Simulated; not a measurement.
Molecular dynamics, with input and output: Al₂H₆O (part 1 of 3)

Al₂H₆O, computed with RKS PBE-D4/6-31G*.

It belongs to a series of runs on one base structure; here: dynamics from the highest image of the converged band.

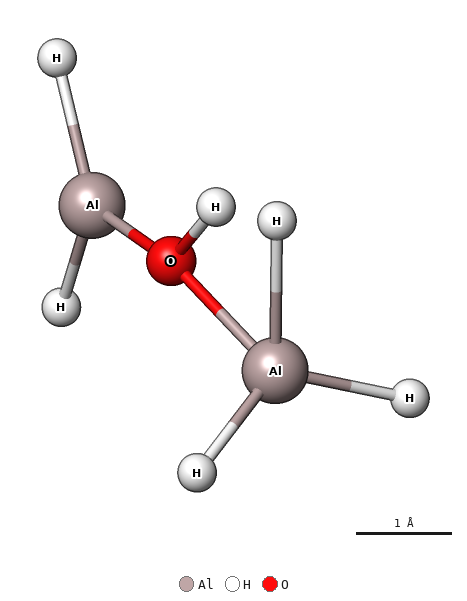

*The structure as given in the input (ball-and-stick view, seen at a tilt). Sticks mark near contacts.*

Bond lengths as drawn: Al–H 1.59 to 1.78 Å, Al–O 1.74 to 1.89 Å and H–O 1.22 Å.

### The input
```yaml
crystal:
  periodic: [false, false, false]
  atoms:
    - { symbol: Al, position_ang: [-0.105868, 0.003122, 0.044854] }
    - { symbol: H, position_ang: [0.590652, -0.399097, 1.633632] }
    - { symbol: H, position_ang: [1.034158, 0.501982, -0.960197] }
    - { symbol: H, position_ang: [-1.523728, 0.725088, 0.220913] }
    - { symbol: O, position_ang: [-0.207593, -1.88045, 0.206412] }
    - { symbol: Al, position_ang: [-0.792517, -3.490644, -0.112149] }
    - { symbol: H, position_ang: [-0.532454, -4.584106, 1.018751] }
    - { symbol: H, position_ang: [-1.527557, -3.722385, -1.508279] }
    - { symbol: H, position_ang: [0.293909, -1.36331, 1.196763] }
basis:
  gaussian: { orbitals: "6-31G*" }
hamiltonian:
  xc: pbe
  dispersion: d4
md:
  timestep: 0.5
  n_steps: 200
  ensemble: nve
  temperature: 100.0
  initial_velocities: maxwell_boltzmann
  seed: 2458
```

Machine: 1 thread of Arm Neoverse V1, 24 GiB of memory available, shared host.

Launched with:
```bash
dft run input.yaml --threads 1 --pin off --max-ram 2048MiB --backend cpu --events-out ev --progress --plain --runs-dir out
```

### The program's output
```
Engine: dft, aarch64-unknown-linux-gnu
Functional definition: PBE
  parameter kappa = 0.804
  parameter beta = 0.06672455060314922
  exchange = pbe_x(kappa = kappa, mu = beta*pi^2/3)
  correlation = pbe_c(beta = beta)
823 factors; their error is unknown
mean field evaluation 1: about -15321.0018 eV, gradient 5.9e1 eV
mean field evaluation 2: about -15260.3752 eV, gradient 1.6e2 eV
mean field evaluation 4: about -15327.5364 eV, gradient 4.9e0 eV
mean field evaluation 8: about -15327.6446 eV, gradient 4.0e-2 eV
mean field -15327.62013368 eV, -563.2796504785 hartree, gradient 6.3e-5 eV, S^2 0.000000; 0 other end points of the search recorded, 0 dependent functions left out
the calculation of the forces begins
reference -15327.62019199 eV, -563.2796526214 hartree; 20, 20 occupied and 45, 45 virtual orbitals, 823 factors
md step     0: t =     0.00 fs  T =   100.0 K  F+E_penalty+E_count = -15327.76318602 eV  E_kin = 0.090482 eV  conserved = -15327.67270402 eV  (22 SCF iters)
these checks for a lower state are left out or cut short: starts, cluster_reference, orbital_swaps, neighbouring_geometries, increment
823 factors; their error is unknown
mean field evaluation 16: about -15327.6413 eV, gradient 3.8e-1 eV
mean field -15327.61846354 eV, -563.2795891021 hartree, gradient 2.6e-5 eV, S^2 0.000000; 0 other end points of the search recorded, 0 dependent functions left out
the calculation of the forces begins
reference -15327.61852181 eV, -563.2795912436 hartree; 20, 20 occupied and 45, 45 virtual orbitals, 823 factors
md step     1: t =     0.50 fs  T =    98.2 K  F+E_penalty+E_count = -15327.76151837 eV  E_kin = 0.088833 eV  conserved = -15327.67268511 eV  (25 SCF iters)
[... from here on the SCF iterations and repeated set-up lines of each step are left out, up to the last step ...]
md step     2: t =     1.00 fs  T =    92.9 K  F+E_penalty+E_count = -15327.75669675 eV  E_kin = 0.084050 eV  conserved = -15327.67264669 eV  (25 SCF iters)
md step     3: t =     1.50 fs  T =    84.8 K  F+E_penalty+E_count = -15327.74930378 eV  E_kin = 0.076709 eV  conserved = -15327.67259445 eV  (25 SCF iters)
md step     4: t =     2.00 fs  T =    74.7 K  F+E_penalty+E_count = -15327.74014753 eV  E_kin = 0.067613 eV  conserved = -15327.67253468 eV  (25 SCF iters)
md step     5: t =     2.50 fs  T =    63.8 K  F+E_penalty+E_count = -15327.73016095 eV  E_kin = 0.057687 eV  conserved = -15327.67247394 eV  (25 SCF iters)
md step     6: t =     3.00 fs  T =    52.9 K  F+E_penalty+E_count = -15327.72029898 eV  E_kin = 0.047881 eV  conserved = -15327.67241812 eV  (20 SCF iters)
md step     7: t =     3.50 fs  T =    43.2 K  F+E_penalty+E_count = -15327.71144384 eV  E_kin = 0.039072 eV  conserved = -15327.67237212 eV  (20 SCF iters)
md step     8: t =     4.00 fs  T =    35.3 K  F+E_penalty+E_count = -15327.70432489 eV  E_kin = 0.031985 eV  conserved = -15327.67233973 eV  (20 SCF iters)
md step     9: t =     4.50 fs  T =    30.0 K  F+E_penalty+E_count = -15327.69945751 eV  E_kin = 0.027134 eV  conserved = -15327.67232316 eV  (20 SCF iters)
md step    10: t =     5.00 fs  T =    27.4 K  F+E_penalty+E_count = -15327.69710527 eV  E_kin = 0.024782 eV  conserved = -15327.67232333 eV  (20 SCF iters)
md step    11: t =     5.50 fs  T =    27.5 K  F+E_penalty+E_count = -15327.69726543 eV  E_kin = 0.024926 eV  conserved = -15327.67233952 eV  (21 SCF iters)
md step    12: t =     6.00 fs  T =    30.2 K  F+E_penalty+E_count = -15327.69967903 eV  E_kin = 0.027309 eV  conserved = -15327.67236990 eV  (21 SCF iters)
md step    13: t =     6.50 fs  T =    34.8 K  F+E_penalty+E_count = -15327.70386250 eV  E_kin = 0.031451 eV  conserved = -15327.67241126 eV  (21 SCF iters)
md step    14: t =     7.00 fs  T =    40.6 K  F+E_penalty+E_count = -15327.70915967 eV  E_kin = 0.036700 eV  conserved = -15327.67245945 eV  (21 SCF iters)
md step    15: t =     7.50 fs  T =    46.8 K  F+E_penalty+E_count = -15327.71481000 eV  E_kin = 0.042300 eV  conserved = -15327.67250959 eV  (21 SCF iters)
md step    16: t =     8.00 fs  T =    52.5 K  F+E_penalty+E_count = -15327.72002873 eV  E_kin = 0.047473 eV  conserved = -15327.67255593 eV  (21 SCF iters)
md step    17: t =     8.50 fs  T =    56.9 K  F+E_penalty+E_count = -15327.72409591 eV  E_kin = 0.051503 eV  conserved = -15327.67259300 eV  (20 SCF iters)
md step    18: t =     9.00 fs  T =    59.5 K  F+E_penalty+E_count = -15327.72644538 eV  E_kin = 0.053830 eV  conserved = -15327.67261553 eV  (20 SCF iters)
md step    19: t =     9.50 fs  T =    59.8 K  F+E_penalty+E_count = -15327.72674745 eV  E_kin = 0.054128 eV  conserved = -15327.67261929 eV  (21 SCF iters)
md step    20: t =    10.00 fs  T =    57.9 K  F+E_penalty+E_count = -15327.72497354 eV  E_kin = 0.052371 eV  conserved = -15327.67260208 eV  (25 SCF iters)
md step    21: t =    10.50 fs  T =    54.0 K  F+E_penalty+E_count = -15327.72142919 eV  E_kin = 0.048865 eV  conserved = -15327.67256413 eV  (20 SCF iters)
md step    22: t =    11.00 fs  T =    48.9 K  F+E_penalty+E_count = -15327.71674397 eV  E_kin = 0.044235 eV  conserved = -15327.67250935 eV  (20 SCF iters)
md step    23: t =    11.50 fs  T =    43.5 K  F+E_penalty+E_count = -15327.71180744 eV  E_kin = 0.039362 eV  conserved = -15327.67244508 eV  (20 SCF iters)
md step    24: t =    12.00 fs  T =    39.0 K  F+E_penalty+E_count = -15327.70765206 eV  E_kin = 0.035271 eV  conserved = -15327.67238121 eV  (20 SCF iters)
md step    25: t =    12.50 fs  T =    36.4 K  F+E_penalty+E_count = -15327.70529613 eV  E_kin = 0.032967 eV  conserved = -15327.67232875 eV  (20 SCF iters)
md step    26: t =    13.00 fs  T =    36.8 K  F+E_penalty+E_count = -15327.70557270 eV  E_kin = 0.033275 eV  conserved = -15327.67229751 eV  (20 SCF iters)
md step    27: t =    13.50 fs  T =    40.5 K  F+E_penalty+E_count = -15327.70897979 eV  E_kin = 0.036687 eV  conserved = -15327.67229313 eV  (20 SCF iters)
md step    28: t =    14.00 fs  T =    47.8 K  F+E_penalty+E_count = -15327.71558926 eV  E_kin = 0.043273 eV  conserved = -15327.67231662 eV  (25 SCF iters)
md step    29: t =    14.50 fs  T =    58.2 K  F+E_penalty+E_count = -15327.72503432 eV  E_kin = 0.052671 eV  conserved = -15327.67236354 eV  (25 SCF iters)
md step    30: t =    15.00 fs  T =    70.9 K  F+E_penalty+E_count = -15327.73657983 eV  E_kin = 0.064155 eV  conserved = -15327.67242511 eV  (25 SCF iters)
md step    31: t =    15.50 fs  T =    84.8 K  F+E_penalty+E_count = -15327.74925727 eV  E_kin = 0.076766 eV  conserved = -15327.67249098 eV  (25 SCF iters)
md step    32: t =    16.00 fs  T =    98.9 K  F+E_penalty+E_count = -15327.76202882 eV  E_kin = 0.089477 eV  conserved = -15327.67255134 eV  (24 SCF iters)
md step    33: t =    16.50 fs  T =   112.0 K  F+E_penalty+E_count = -15327.77394535 eV  E_kin = 0.101347 eV  conserved = -15327.67259861 eV  (24 SCF iters)
md step    34: t =    17.00 fs  T =   123.4 K  F+E_penalty+E_count = -15327.78426931 eV  E_kin = 0.111641 eV  conserved = -15327.67262878 eV  (24 SCF iters)
md step    35: t =    17.50 fs  T =   132.5 K  F+E_penalty+E_count = -15327.79254656 eV  E_kin = 0.119906 eV  conserved = -15327.67264084 eV  (24 SCF iters)
md step    36: t =    18.00 fs  T =   139.2 K  F+E_penalty+E_count = -15327.79862914 eV  E_kin = 0.125993 eV  conserved = -15327.67263623 eV  (24 SCF iters)
md step    37: t =    18.50 fs  T =   143.7 K  F+E_penalty+E_count = -15327.80266081 eV  E_kin = 0.130043 eV  conserved = -15327.67261740 eV  (24 SCF iters)
md step    38: t =    19.00 fs  T =   146.4 K  F+E_penalty+E_count = -15327.80504556 eV  E_kin = 0.132460 eV  conserved = -15327.67258582 eV  (24 SCF iters)
md step    39: t =    19.50 fs  T =   148.0 K  F+E_penalty+E_count = -15327.80642101 eV  E_kin = 0.133879 eV  conserved = -15327.67254166 eV  (24 SCF iters)
md step    40: t =    20.00 fs  T =   149.4 K  F+E_penalty+E_count = -15327.80764554 eV  E_kin = 0.135161 eV  conserved = -15327.67248477 eV  (24 SCF iters)
md step    41: t =    20.50 fs  T =   151.8 K  F+E_penalty+E_count = -15327.80978720 eV  E_kin = 0.137371 eV  conserved = -15327.67241630 eV  (24 SCF iters)
md step    42: t =    21.00 fs  T =   156.6 K  F+E_penalty+E_count = -15327.81407799 eV  E_kin = 0.141734 eV  conserved = -15327.67234359 eV  (23 SCF iters)
md step    43: t =    21.50 fs  T =   165.2 K  F+E_penalty+E_count = -15327.82177400 eV  E_kin = 0.149491 eV  conserved = -15327.67228278 eV  (24 SCF iters)
md step    44: t =    22.00 fs  T =   178.6 K  F+E_penalty+E_count = -15327.83388807 eV  E_kin = 0.161631 eV  conserved = -15327.67225699 eV  (24 SCF iters)
md step    45: t =    22.50 fs  T =   197.3 K  F+E_penalty+E_count = -15327.85083410 eV  E_kin = 0.178547 eV  conserved = -15327.67228717 eV  (25 SCF iters)
md step    46: t =    23.00 fs  T =   220.8 K  F+E_penalty+E_count = -15327.87212306 eV  E_kin = 0.199744 eV  conserved = -15327.67237917 eV  (24 SCF iters)
md step    47: t =    23.50 fs  T =   247.3 K  F+E_penalty+E_count = -15327.89629504 eV  E_kin = 0.223778 eV  conserved = -15327.67251679 eV  (24 SCF iters)
md step    48: t =    24.00 fs  T =   274.7 K  F+E_penalty+E_count = -15327.92118952 eV  E_kin = 0.248524 eV  conserved = -15327.67266532 eV  (24 SCF iters)
md step    49: t =    24.50 fs  T =   300.3 K  F+E_penalty+E_count = -15327.94448736 eV  E_kin = 0.271701 eV  conserved = -15327.67278643 eV  (24 SCF iters)
md step    50: t =    25.00 fs  T =   322.1 K  F+E_penalty+E_count = -15327.96430747 eV  E_kin = 0.291454 eV  conserved = -15327.67285323 eV  (24 SCF iters, 3 dispersion substeps)
md step    51: t =    25.50 fs  T =   339.0 K  F+E_penalty+E_count = -15327.97962869 eV  E_kin = 0.306771 eV  conserved = -15327.67285798 eV  (24 SCF iters, 3 dispersion substeps)
md step    52: t =    26.00 fs  T =   351.0 K  F+E_penalty+E_count = -15327.99041391 eV  E_kin = 0.317603 eV  conserved = -15327.67281133 eV  (24 SCF iters, 3 dispersion substeps)
md step    53: t =    26.50 fs  T =   358.9 K  F+E_penalty+E_count = -15327.99744848 eV  E_kin = 0.324714 eV  conserved = -15327.67273496 eV  (24 SCF iters, 3 dispersion substeps)
md step    54: t =    27.00 fs  T =   364.0 K  F+E_penalty+E_count = -15328.00199573 eV  E_kin = 0.329342 eV  conserved = -15327.67265420 eV  (24 SCF iters, 3 dispersion substeps)
md step    55: t =    27.50 fs  T =   367.8 K  F+E_penalty+E_count = -15328.00538795 eV  E_kin = 0.332795 eV  conserved = -15327.67259291 eV  (24 SCF iters, 3 dispersion substeps)
md step    56: t =    28.00 fs  T =   371.4 K  F+E_penalty+E_count = -15328.00864744 eV  E_kin = 0.336079 eV  conserved = -15327.67256795 eV  (24 SCF iters, 3 dispersion substeps)
md step    57: t =    28.50 fs  T =   375.4 K  F+E_penalty+E_count = -15328.01221659 eV  E_kin = 0.339631 eV  conserved = -15327.67258574 eV  (24 SCF iters, 3 dispersion substeps)
md step    58: t =    29.00 fs  T =   379.3 K  F+E_penalty+E_count = -15328.01586190 eV  E_kin = 0.343224 eV  conserved = -15327.67263771 eV  (25 SCF iters, 3 dispersion substeps)
md step    59: t =    29.50 fs  T =   382.5 K  F+E_penalty+E_count = -15328.01881759 eV  E_kin = 0.346119 eV  conserved = -15327.67269809 eV  (24 SCF iters, 3 dispersion substeps)
md step    60: t =    30.00 fs  T =   384.0 K  F+E_penalty+E_count = -15328.02019553 eV  E_kin = 0.347467 eV  conserved = -15327.67272859 eV  (24 SCF iters, 3 dispersion substeps)
md step    61: t =    30.50 fs  T =   383.4 K  F+E_penalty+E_count = -15328.01957884 eV  E_kin = 0.346885 eV  conserved = -15327.67269369 eV  (24 SCF iters, 3 dispersion substeps)
md step    62: t =    31.00 fs  T =   381.2 K  F+E_penalty+E_count = -15328.01754661 eV  E_kin = 0.344960 eV  conserved = -15327.67258687 eV  (23 SCF iters, 3 dispersion substeps)
md step    63: t =    31.50 fs  T =   379.4 K  F+E_penalty+E_count = -15328.01574461 eV  E_kin = 0.343295 eV  conserved = -15327.67244960 eV  (24 SCF iters, 3 dispersion substeps)
md step    64: t =    32.00 fs  T =   380.1 K  F+E_penalty+E_count = -15328.01623886 eV  E_kin = 0.343879 eV  conserved = -15327.67236000 eV  (24 SCF iters, 3 dispersion substeps)
md step    65: t =    32.50 fs  T =   384.6 K  F+E_penalty+E_count = -15328.02034711 eV  E_kin = 0.347963 eV  conserved = -15327.67238432 eV  (24 SCF iters, 3 dispersion substeps)
md step    66: t =    33.00 fs  T =   392.5 K  F+E_penalty+E_count = -15328.02766368 eV  E_kin = 0.355138 eV  conserved = -15327.67252554 eV  (24 SCF iters, 3 dispersion substeps)
md step    67: t =    33.50 fs  T =   401.5 K  F+E_penalty+E_count = -15328.03601974 eV  E_kin = 0.363303 eV  conserved = -15327.67271696 eV  (25 SCF iters, 3 dispersion substeps)
md step    68: t =    34.00 fs  T =   408.5 K  F+E_penalty+E_count = -15328.04247722 eV  E_kin = 0.369611 eV  conserved = -15327.67286649 eV  (24 SCF iters, 3 dispersion substeps)
md step    69: t =    34.50 fs  T =   410.9 K  F+E_penalty+E_count = -15328.04470874 eV  E_kin = 0.371795 eV  conserved = -15327.67291330 eV  (24 SCF iters, 3 dispersion substeps)
md step    70: t =    35.00 fs  T =   407.9 K  F+E_penalty+E_count = -15328.04194098 eV  E_kin = 0.369089 eV  conserved = -15327.67285162 eV  (24 SCF iters, 3 dispersion substeps)
md step    71: t =    35.50 fs  T =   400.5 K  F+E_penalty+E_count = -15328.03508132 eV  E_kin = 0.362363 eV  conserved = -15327.67271800 eV  (24 SCF iters, 3 dispersion substeps)
md step    72: t =    36.00 fs  T =   390.8 K  F+E_penalty+E_count = -15328.02618105 eV  E_kin = 0.353616 eV  conserved = -15327.67256492 eV  (24 SCF iters, 3 dispersion substeps)
md step    73: t =    36.50 fs  T =   381.5 K  F+E_penalty+E_count = -15328.01762380 eV  E_kin = 0.345184 eV  conserved = -15327.67243965 eV  (24 SCF iters, 3 dispersion substeps)
md step    74: t =    37.00 fs  T =   374.7 K  F+E_penalty+E_count = -15328.01137367 eV  E_kin = 0.339000 eV  conserved = -15327.67237334 eV  (24 SCF iters, 3 dispersion substeps)
md step    75: t =    37.50 fs  T =   371.4 K  F+E_penalty+E_count = -15328.00846655 eV  E_kin = 0.336088 eV  conserved = -15327.67237871 eV  (25 SCF iters, 3 dispersion substeps)
md step    76: t =    38.00 fs  T =   371.7 K  F+E_penalty+E_count = -15328.00880672 eV  E_kin = 0.336359 eV  conserved = -15327.67244816 eV  (25 SCF iters, 3 dispersion substeps)
md step    77: t =    38.50 fs  T =   374.4 K  F+E_penalty+E_count = -15328.01128897 eV  E_kin = 0.338734 eV  conserved = -15327.67255538 eV  (24 SCF iters, 3 dispersion substeps)
md step    78: t =    39.00 fs  T =   377.5 K  F+E_penalty+E_count = -15328.01423216 eV  E_kin = 0.341575 eV  conserved = -15327.67265715 eV  (24 SCF iters, 3 dispersion substeps)
md step    79: t =    39.50 fs  T =   379.5 K  F+E_penalty+E_count = -15328.01606427 eV  E_kin = 0.343359 eV  conserved = -15327.67270500 eV  (24 SCF iters, 3 dispersion substeps)
md step    80: t =    40.00 fs  T =   379.5 K  F+E_penalty+E_count = -15328.01606661 eV  E_kin = 0.343399 eV  conserved = -15327.67266746 eV  (25 SCF iters, 3 dispersion substeps)
md step    81: t =    40.50 fs  T =   378.3 K  F+E_penalty+E_count = -15328.01483047 eV  E_kin = 0.342274 eV  conserved = -15327.67255628 eV  (24 SCF iters, 3 dispersion substeps)
md step    82: t =    41.00 fs  T =   377.5 K  F+E_penalty+E_count = -15328.01404377 eV  E_kin = 0.341608 eV  conserved = -15327.67243544 eV  (25 SCF iters, 3 dispersion substeps)
md step    83: t =    41.50 fs  T =   379.2 K  F+E_penalty+E_count = -15328.01550532 eV  E_kin = 0.343113 eV  conserved = -15327.67239190 eV  (24 SCF iters, 3 dispersion substeps)
md step    84: t =    42.00 fs  T =   383.9 K  F+E_penalty+E_count = -15328.01982844 eV  E_kin = 0.347352 eV  conserved = -15327.67247674 eV  (24 SCF iters, 3 dispersion substeps)
md step    85: t =    42.50 fs  T =   390.2 K  F+E_penalty+E_count = -15328.02569832 eV  E_kin = 0.353035 eV  conserved = -15327.67266293 eV  (24 SCF iters, 3 dispersion substeps)
md step    86: t =    43.00 fs  T =   395.0 K  F+E_penalty+E_count = -15328.03027872 eV  E_kin = 0.357416 eV  conserved = -15327.67286267 eV  (25 SCF iters, 3 dispersion substeps)
md step    87: t =    43.50 fs  T =   395.2 K  F+E_penalty+E_count = -15328.03052872 eV  E_kin = 0.357543 eV  conserved = -15327.67298547 eV  (24 SCF iters, 3 dispersion substeps)
md step    88: t =    44.00 fs  T =   388.6 K  F+E_penalty+E_count = -15328.02457900 eV  E_kin = 0.351592 eV  conserved = -15327.67298727 eV  (24 SCF iters, 3 dispersion substeps)
md step    89: t =    44.50 fs  T =   375.3 K  F+E_penalty+E_count = -15328.01242615 eV  E_kin = 0.339546 eV  conserved = -15327.67288026 eV  (24 SCF iters, 3 dispersion substeps)
md step    90: t =    45.00 fs  T =   357.0 K  F+E_penalty+E_count = -15327.99577385 eV  E_kin = 0.323063 eV  conserved = -15327.67271091 eV  (25 SCF iters, 3 dispersion substeps)
```

The PBE-D4/6-31G* dynamics run behind this (9 atoms in its input) took 7.3 min of wall time on one thread of Arm Neoverse V1. The machine was shared, and the program was a development build.
